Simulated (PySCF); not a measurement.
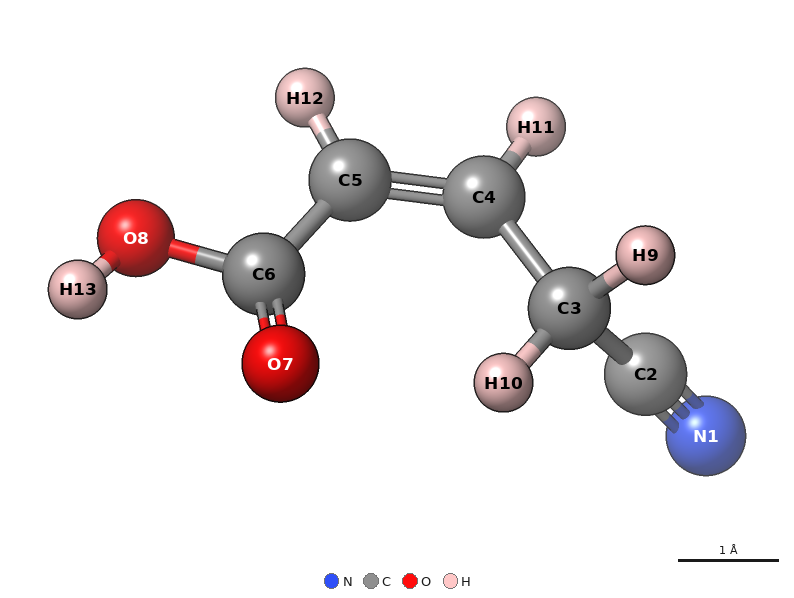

Orthographic view. Atoms fade into the background with distance from the viewer. Geometry: a frame of a GFN2-xTB molecular-dynamics simulation, not a minimum.

Write a MOL file (V2000) with the atoms in numerical order, bonds sorted by atom number with the orders drawn, and coordinates in the frame of the picture: x right, y up, z towards the viewer, origin at the mean position.

```
C5H5NO2
                    3D

 13 12  0  0  0  0  0  0  0  0999 V2000
    2.8300   -1.6500   -1.5500 N   0  0  0  0  0  0  0  0  0  0  0  0
    2.2200   -1.0300   -0.7900 C   0  0  0  0  0  0  0  0  0  0  0  0
    1.4600   -0.3700    0.2700 C   0  0  0  0  0  0  0  0  0  0  0  0
    0.6100    0.7400   -0.3100 C   0  0  0  0  0  0  0  0  0  0  0  0
   -0.7300    0.9100   -0.1800 C   0  0  0  0  0  0  0  0  0  0  0  0
   -1.6000   -0.0300    0.4400 C   0  0  0  0  0  0  0  0  0  0  0  0
   -1.4300   -0.9300    1.2400 O   0  0  0  0  0  0  0  0  0  0  0  0
   -2.8700    0.3300    0.1300 O   0  0  0  0  0  0  0  0  0  0  0  0
    2.2200    0.1600    0.9700 H   0  0  0  0  0  0  0  0  0  0  0  0
    0.8000   -1.1200    0.7300 H   0  0  0  0  0  0  0  0  0  0  0  0
    1.1300    1.4400   -0.9700 H   0  0  0  0  0  0  0  0  0  0  0  0
   -1.1800    1.7300   -0.6600 H   0  0  0  0  0  0  0  0  0  0  0  0
   -3.4600   -0.1800    0.6700 H   0  0  0  0  0  0  0  0  0  0  0  0
  1  2  3  0
  2  3  1  0
  3  4  1  0
  3  9  1  0
  3 10  1  0
  4  5  2  0
  4 11  1  0
  5  6  1  0
  5 12  1  0
  6  7  2  0
  6  8  1  0
  8 13  1  0
M  END
```

Timing: the PBE0/pcSseg-1 NMR shielding run behind this (13 atoms in its input) took 15 s of wall time on one thread of AMD EPYC 7R13, with a peak memory of 0.76 GiB. The host was shared, so the time is rough.
